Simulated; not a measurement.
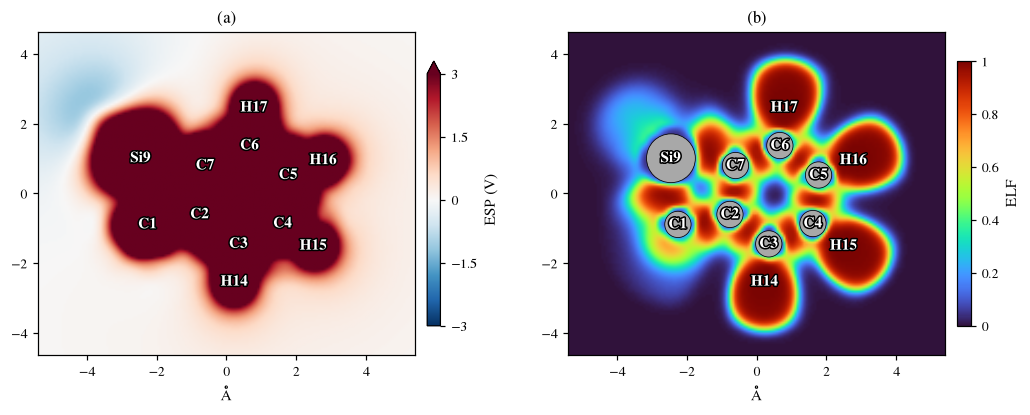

The picture shows: C7H8OSi. (a) molecular electrostatic potential; (b) ELF on the plane of atoms C3, C2 and C7. Grey discs cover the atomic cores in the ELF map.

Geometry: PBE0-D3(BJ)/def2-SVP.

All numbers below come from isolated molecule in a Gaussian basis; Kohn-Sham density functional theory, functional PBE0.

```xyz
17

C     0.5184    2.0222   -0.3332
C     0.3913    0.5388   -0.0290
C     0.1263   -0.5626   -0.8457
C     0.0597   -1.8217   -0.2497
C     0.2605   -1.9868    1.1273
C     0.5423   -0.8909    1.9417
C     0.6094    0.3740    1.3557
O     0.0963    3.1731    2.5184
Si    0.9913    2.1957    1.5111
H    -0.8510    3.0083    2.5416
H     2.3991    2.5800    1.8020
H     1.2755    2.2776   -1.0921
H    -0.4337    2.4915   -0.6320
H    -0.0336   -0.4465   -1.9209
H    -0.1553   -2.6988   -0.8660
H     0.2006   -2.9883    1.5609
H     0.7100   -1.0319    3.0131
```

Question: What do the fields say about this system?

Answer:
- The plane passes through C, Si and H nuclei.
- C–C (1.39 Å): the ELF peaks at about 0.95 between the atoms (localised, covalent bonding).
- C–Si (1.87 Å): the ELF peaks at about 0.95 between the atoms, as expected for a covalent bond.
- C–C (1.52 Å): the ELF peaks at about 0.95 between the atoms (localised, covalent bonding).
- C–Si (1.91 Å): the ELF peaks at about 0.95 between the atoms: localised, covalent bonding.
- C–H (1.09 Å): the ELF climbs to about 1 towards the hydrogen, as it does in any bond to H: an ordinary covalent bond to hydrogen.
- Outside the dense part of the molecule the potential is most negative (−1.1 V) near O8, which lies off the plane.

Time and hardware: the run behind this (17 atoms in its input) took 3.9 s of wall time on 8 threads of Intel Xeon Platinum 8488C (Sapphire Rapids). Launch command: `dft run input.yaml --threads 8 --pin off --max-ram 13920MiB --events-out events.jsonl --progress --plain --runs-dir runs`. The host was shared with other jobs. The program was a development build.
